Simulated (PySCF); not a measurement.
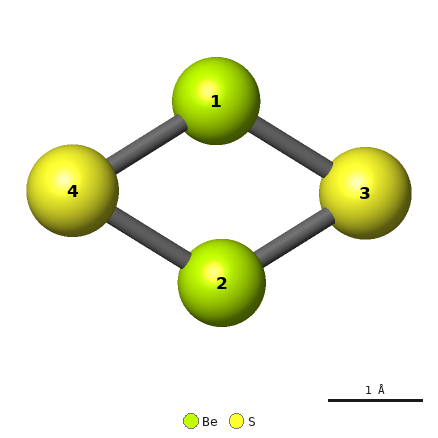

Orthographic view with a scale bar. The geometry was computed by an optimisation with PBE0/def2-TZVP.

Write Cartesian coordinates in Å in the frame of the picture: x to the right, y up, z towards the viewer, origin at the mean of the atomic positions.

```xyz
4
Be2S2
Be  -0.03   0.97  -0.10
Be   0.03  -0.97   0.10
S    1.56  -0.01  -0.57
S   -1.56   0.01   0.57
```

Timing: the run behind this (4 atoms in its input) took 22 s (wall time) on 2 threads of Arm Neoverse V1. The host was shared, so the time is rough.
